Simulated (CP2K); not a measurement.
**C2H3AlS (SMILES [SH][Al]1[CH]=[CH]1) at PM6**

What is the energy difference between two shapes of C2H3AlS at PM6? 

Program for the calculation: CP2K 2026.2.

2 further runs of the same task are left out: 2 set aside as unsound or not needed.

### 1 The system as given

C2H3AlS: 7 atoms, total charge 0, spin state singlet. As SMILES, `[SH][Al]1[CH]=[CH]1`. The shape comes from GFN2-xTB, which is rough for such elements, and wasn't checked as a minimum.

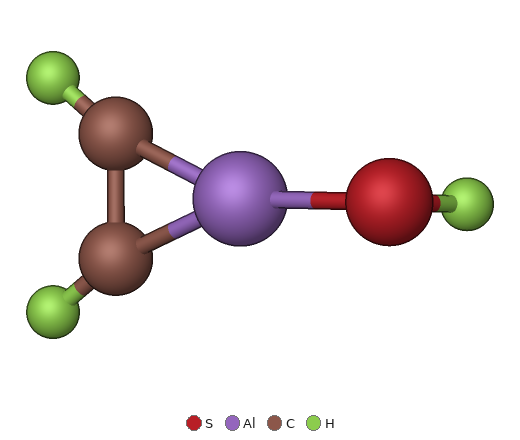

The structure, seen from a chosen angle (sulfur red, aluminium purple, carbon brown, hydrogen green).

### 2 A single-point energy at PM6

Contents of molecule.xyz:

```xyz
7

S     -1.726650     1.699620    -1.506590
Al    -0.311670     0.469380    -0.364040
C      0.722220    -0.141900     1.132220
C      1.039020    -0.849050    -0.022920
H     -2.685850     0.794560    -1.276750
H      1.183970    -0.322460     2.104510
H      1.778950    -1.650150    -0.066430
```

Contents of calc.inp:

```
&GLOBAL
 PROJECT calc
 RUN_TYPE ENERGY
 PRINT_LEVEL MEDIUM
&END GLOBAL

&FORCE_EVAL
 METHOD Quickstep
 &DFT
  &QS
   METHOD PM6
   EPS_DEFAULT 1.0E-10
   &SE
    &COULOMB
     CUTOFF [angstrom] 50
     RC_RANGE [angstrom] 0
    &END COULOMB
    &EXCHANGE
     CUTOFF [angstrom] 50
     RC_RANGE [angstrom] 0
    &END EXCHANGE
   &END SE
  &END QS
  ! no periodic images
  &POISSON
   PERIODIC NONE
   POISSON_SOLVER ANALYTIC
  &END POISSON
  ! SCF settings
  &SCF
   SCF_GUESS ATOMIC
   EPS_SCF 1.0E-07
   MAX_SCF 100
   ADDED_MOS 2
   &DIAGONALIZATION
    ALGORITHM STANDARD
   &END DIAGONALIZATION
   &MIXING
    METHOD DIRECT_P_MIXING
    ALPHA 0.4
   &END MIXING
  &END SCF
  &PRINT
   &MOMENTS
    PERIODIC F
    REFERENCE COM
    MAX_MOMENT 1
   &END MOMENTS
   &MO ON
    ENERGIES T
    OCCUPATION_NUMBERS T
    NDIGITS 6
    &EACH
     QS_SCF 0
    &END EACH
    ADD_LAST NUMERIC
   &END MO
   &HIRSHFELD OFF
   &END HIRSHFELD
  &END PRINT
 &END DFT
 ! atoms, cell and kinds
 &SUBSYS
  &CELL
   ABC 20.5 19.3 19.6
   PERIODIC NONE
  &END CELL
  &TOPOLOGY
   COORD_FILE_NAME molecule.xyz
   COORD_FILE_FORMAT XYZ
   &CENTER_COORDINATES
   &END CENTER_COORDINATES
  &END TOPOLOGY
 &END SUBSYS
&END FORCE_EVAL
```

Started as:

```
OMP_NUM_THREADS=1 cp2k.psmp -i calc.inp -o calc.out
```

The program printed:

```text
CP2K| version string:                                       CP2K version 2026.2
[...]
 GLOBAL| Method name                                                        CP2K
[...]
 GLOBAL| Run type                                                         ENERGY
[...]
                             - Atoms:                                          7
[...]
                             - Spherical basis functions:                     29
[...]
 Number of electrons:                                                         20
[...]
     1 P_Mix/Diag. 0.40E+00    0.0     0.68345539       -13.8482795720 -1.38E+01
[...]
    46 DIIS/Diag.  0.91E-07    0.0     0.00000010       -18.6801829851 -2.13E-14
  *** SCF run converged in    46 steps ***
  Core-core repulsion energy [eV]:                            839.46851500344314
  Core Hamiltonian energy [eV]:                              -809.24683420324550
  Two-electron integral energy [eV]:                        -1077.07062103591147
  Electronic energy [eV]:                                   -1347.78214472120112
  Total energy [eV]:                                         -508.31362971775798
  Atomic reference energy [eV]:                               511.87451867914041
  Heat of formation [kcal/mol]:                                82.11605672408015
[...]
 SE_DIPOLE| Moment [Debye]          1.43839458       0.13765900       0.35731760
 SE_DIPOLE| Derivative [a.u.]       0.00000000       0.00000000       0.00000000
 ENERGY| Total FORCE_EVAL ( QS ) energy [hartree]            -18.680182985081267
[...]
```

Run time: 0.54 s. Hardware: 1 thread of Arm Neoverse N1, shared host; peak memory 0.14 GiB.

### 3 The distorted shape at the same level

molecule.xyz: that of step 2 with these lines changed.

```diff
@@ -4,3 +4,3 @@
 Al    -0.311670     0.469380    -0.364040
-C      0.722220    -0.141900     1.132220
+C      0.753892    -0.212597     1.016735
 C      1.039020    -0.849050    -0.022920
```

Contents of molecule.inp:

```
&GLOBAL
   PROJECT_NAME molecule
   RUN_TYPE ENERGY
   PRINT_LEVEL MEDIUM
&END GLOBAL

&FORCE_EVAL
   METHOD QS
   &DFT
      ! Quickstep
      &QS
         METHOD PM6
         EPS_DEFAULT 1.0E-10
         &SE
            &COULOMB
               CUTOFF [angstrom] 50
               RC_RANGE [angstrom] 0
            &END COULOMB
            &EXCHANGE
               CUTOFF [angstrom] 50
               RC_RANGE [angstrom] 0
            &END EXCHANGE
         &END SE
      &END QS
      ! no periodic images
      &POISSON
         PERIODIC NONE
         POISSON_SOLVER ANALYTIC
      &END POISSON
      &SCF
         SCF_GUESS ATOMIC
         EPS_SCF 1.0E-07
         MAX_SCF 100
         ADDED_MOS 2
         &DIAGONALIZATION
            ALGORITHM STANDARD
         &END DIAGONALIZATION
         &MIXING
            METHOD DIRECT_P_MIXING
            ALPHA 0.4
         &END MIXING
      &END SCF
      &PRINT
         &MOMENTS
            PERIODIC F
            REFERENCE COM
            MAX_MOMENT 1
         &END MOMENTS
         &MO ON
            ENERGIES T
            OCCUPATION_NUMBERS T
            NDIGITS 6
            &EACH
               QS_SCF 0
            &END EACH
            ADD_LAST NUMERIC
         &END MO
         &HIRSHFELD OFF
         &END HIRSHFELD
      &END PRINT
   &END DFT
   ! structure
   &SUBSYS
      ! box in angstrom
      &CELL
         ABC 20.5 19.3 19.6
         PERIODIC NONE
      &END CELL
      &TOPOLOGY
         COORD_FILE_NAME molecule.xyz
         COORD_FILE_FORMAT XYZ
         &CENTER_COORDINATES
         &END CENTER_COORDINATES
      &END TOPOLOGY
   &END SUBSYS
&END FORCE_EVAL
```

Started as:

```
OMP_NUM_THREADS=1 cp2k.psmp molecule.inp > molecule.out
```

The program printed:

```text
CP2K| version string:                                       CP2K version 2026.2
[...]
 GLOBAL| Method name                                                        CP2K
[...]
 GLOBAL| Run type                                                         ENERGY
[...]
                             - Atoms:                                          7
[...]
                             - Spherical basis functions:                     29
[...]
 Number of electrons:                                                         20
[...]
     1 P_Mix/Diag. 0.40E+00    0.0     0.72184303       -13.7300621384 -1.37E+01
[...]
    45 DIIS/Diag.  0.90E-07    0.0     0.00000010       -18.6645702389 -2.13E-14
  *** SCF run converged in    45 steps ***
  Core-core repulsion energy [eV]:                            852.47406024777342
  Core Hamiltonian energy [eV]:                              -811.07608633272412
  Two-electron integral energy [eV]:                        -1098.57351840677893
  Electronic energy [eV]:                                   -1360.36284553611381
  Total energy [eV]:                                         -507.88878528834022
  Atomic reference energy [eV]:                               511.87451867914041
  Heat of formation [kcal/mol]:                                91.91320278601012
[...]
 SE_DIPOLE| Moment [Debye]          1.54325629      -0.03436866       0.15099367
 SE_DIPOLE| Derivative [a.u.]       0.00000000       0.00000000       0.00000000
 ENERGY| Total FORCE_EVAL ( QS ) energy [hartree]            -18.664570238899106
[...]
```

Wall time 0.52 s (1 thread of Arm Neoverse N1, shared host); peak memory 0.14 GiB.

### 4 Outcome

At PM6:

| quantity | value |
| --- | --- |
| first shape: total energy | -18.68018 Eh |
| first shape: dipole moment | 1.49 D |
| first shape: HOMO energy | -8.70 eV |
| first shape: LUMO energy | 0.00 eV |
| first shape: HOMO–LUMO gap | 8.70 eV |
| first shape: heat of formation | 82.1 kcal/mol |
| distorted shape: total energy | -18.66457 Eh |
| distorted shape: dipole moment | 1.55 D |
| distorted shape: HOMO energy | -8.19 eV |
| distorted shape: LUMO energy | 0.00 eV |
| distorted shape: HOMO–LUMO gap | 8.20 eV |
| distorted shape: heat of formation | 91.9 kcal/mol |
| energy change with the atoms displaced | 0.425 eV |

With the atoms displaced the energy rises by 0.42 eV (9.8 kcal/mol). The first shape isn't relaxed at this level, so the change isn't measured from a minimum.
